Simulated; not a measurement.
| atom | x (Å) | y (Å) | z (Å) |
| --- | --- | --- | --- |
| Ta | -0.4270 | -0.4279 | 0.1637 |
| Cl | 3.1816 | 0.1917 | 0.4203 |
| Cl | 0.0670 | 0.2608 | 2.3164 |
| Cl | 0.4491 | -0.2098 | -1.9655 |
| F | -1.2553 | 1.2430 | -0.0922 |
| Cl | -2.3230 | -1.6807 | 0.1289 |
| F | 0.7908 | -1.8857 | 0.4360 |
| H | 2.7424 | -1.0624 | 0.5451 |

Core potentials replace the inner electrons of Ta; not at a stationary point (largest force 1.1 eV/Å).

Theory: RKS B3LYP-D4/def2-SVP.

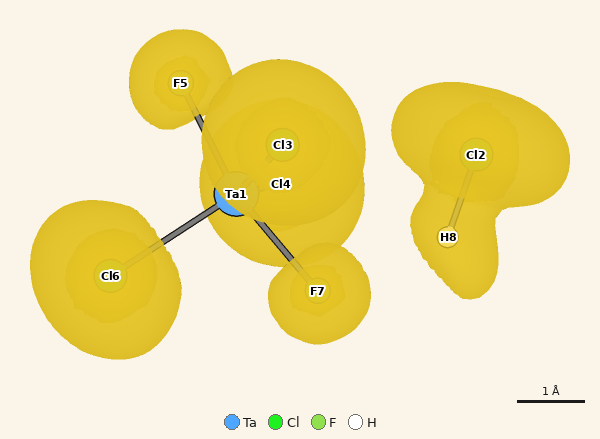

Cl₃F₂Ta···HCl. Isosurface of the electron localisation function at 0.75 (yellow), seen from one side. Only the valence region is drawn (cores and ρ < 0.01 e/Å³ removed).

Identify the bonds, lone pairs and shells in this picture.

The surface consists of three regions wrapped around Cl (the valence shell of each), two regions wrapped around F (the valence shell of each) and one joined region spread over several atoms (Cl, H), in which their bonds and any lone pairs are merged.

Values along some short contacts:
F7···H8 (2.12 Å): the ELF dips to about 0.05 between them. Ta–F (1.88 Å): the ELF peaks at about 0.85 in the valence shell of F, 0.5 Å from its nucleus, and drops to about 0.20 between the two atoms.

Cost: the B3LYP-D4/def2-SVP relaxation behind this (8 atoms in its input) took 38 s of wall time on 4 threads of Arm Neoverse V2, with a peak memory of 0.42 GiB. The command was `dft run input.yaml --threads 4 --pin off --max-ram 5120MiB --backend cpu --events-out ev --progress --plain --runs-dir out`. The host was shared with other jobs. The program was a development build.
